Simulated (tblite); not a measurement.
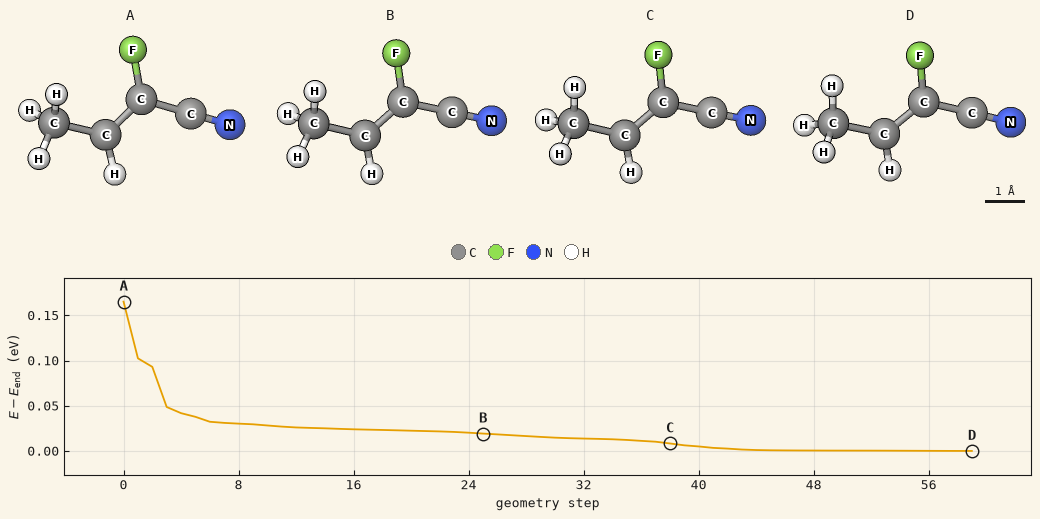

Frames of a relaxation of C4H4FN, marked on the history of the run. A ball-and-stick model, seen at a tilt.

The calculation used GFN2-xTB geometry optimisation, gas phase in tblite 0.8.0. 

> What happens along the run?

An H atom moves most after the best rigid fit: 0.44 Å. Largest moves by element: H 0.44 Å, F 0.38 Å, C 0.11 Å, N 0.07 Å. Among the contacts that change: C–C 1.445 → 1.416 Å, C–H 1.117 → 1.090 Å, C–H 1.105 → 1.080 Å, C–F 1.370 → 1.352 Å. Among the angles between lasting bonds that change: C–C–C 118.5° → 123.5°, F–C–C 119.3° → 114.9°, H–C–H 113.5° → 109.2°. Among other motions, groups turn about C–C by about 35°. Over 59 geometry steps the energy falls by 0.165 eV. From step 0 to 25: F and H atoms move most (0.14 Å), energy −0.146 eV. From step 25 to 38: an H atom moves most (0.19 Å), energy −0.011 eV. From step 38 to 59: an H atom moves most (0.15 Å), energy −0.008 eV.
